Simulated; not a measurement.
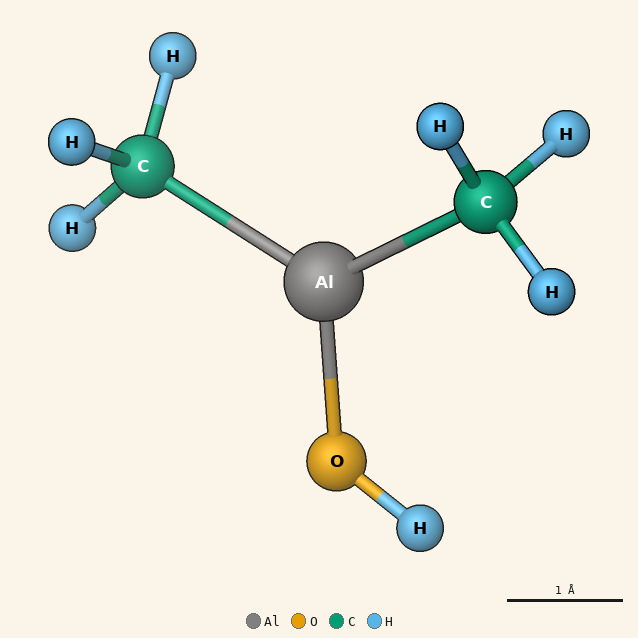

Every bond is drawn as one stick, whatever its order.

The geometry was computed by an optimisation with PBE0-D4/def2-TZVP.

Identify the structure.

Formula C2H7AlO. Coordination: 1 Al trigonal planar; 1 O bent; 2 C tetrahedral.

More results for the same structure follow; atom numbers are the same in all pictures, views and colours differ.

## Shape

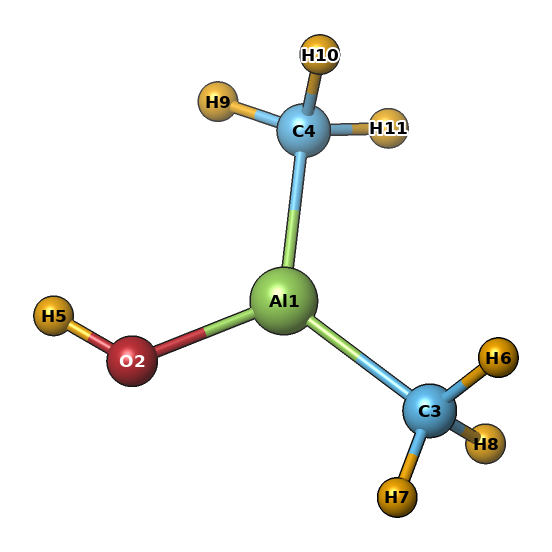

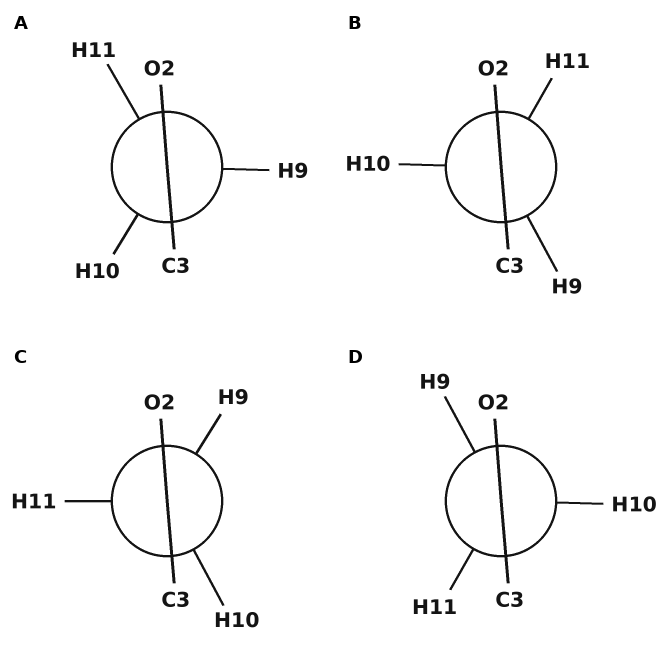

Atoms fade into the background with distance from the viewer. Bonds that would overlap in a projection are set slightly apart.

Question: Which Newman projection shows the view along Al1–C4, with Al1 in front?

Answer: D. The torsion angle O2–Al1–C4–H9 is −24°, synperiplanar.

## Vibrations

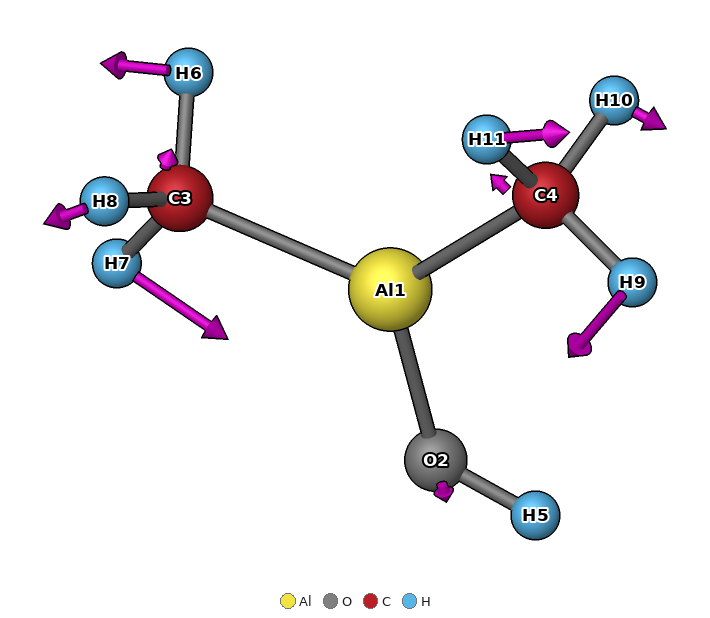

The arrows show one normal mode. Harmonic vibrations computed with RKS PBE0-D4/def2-TZVP at a stationary point of the same level.

Question: Describe the motion.

Answer: Mostly Al–C–H bending.

Question: Estimate its harmonic wavenumber.

Answer: 707 cm⁻¹; it is mode 12 of 27 counted from the lowest.

## Electronic properties

Properties computed with RKS PBE0-D4/def2-TZVPP.

Predict the main results.

- HOMO energy (Kohn–Sham orbital): −7.63 eV
- LUMO energy (Kohn–Sham orbital): 0.10 eV
- HOMO–LUMO gap: 7.73 eV
- dispersion correction: −13.5 kJ/mol

## Charges

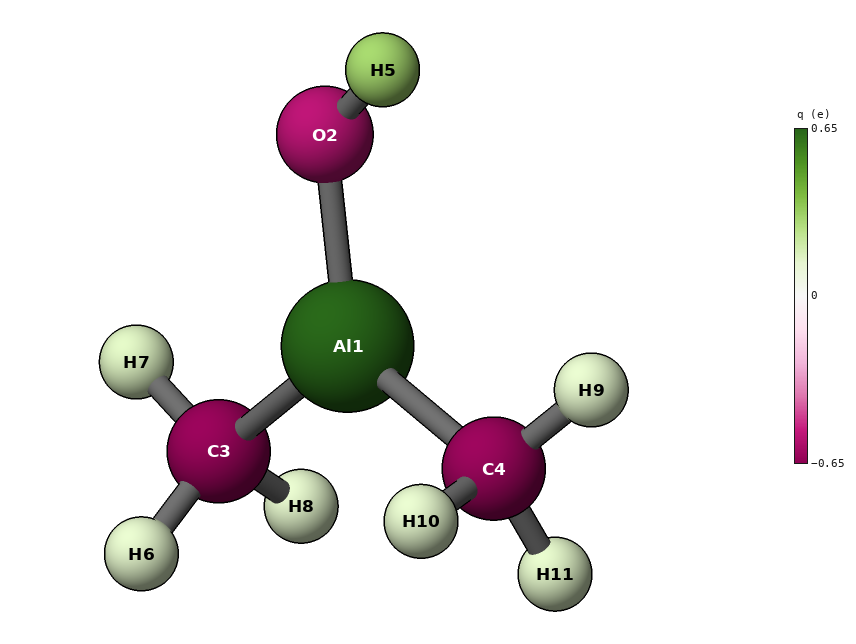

Atoms are coloured by their Mulliken charges. Method: RKS PBE0-D4/def2-TZVP.

Give the Mulliken charges atom by atom.

| atom | value (e) |
| --- | --- |
| Al1 | 0.64 |
| O2 | −0.55 |
| C3 | −0.62 |
| C4 | −0.62 |
| H5 | 0.31 |
| H6 | 0.14 |
| H7 | 0.15 |
| H8 | 0.14 |
| H9 | 0.14 |
| H10 | 0.14 |
| H11 | 0.14 |

Mulliken values depend strongly on the basis set and can even reverse the polarity of a bond.

Wall times with 11 atoms in the input: PBE0-D4/def2-TZVPP, 2 s; PBE0-D4/def2-TZVP relaxation, 50 s; PBE0-D4/def2-TZVP vibrational analysis, 91 s. They ran on 4 threads of Arm Neoverse V1. Launch command: `dft run in.yaml --threads 4 --pin off --events-out ev --progress --plain --max-ram 9574MiB`. The times give a sense of scale, and aren't a controlled comparison. The hosts were shared, and the program was a development build.
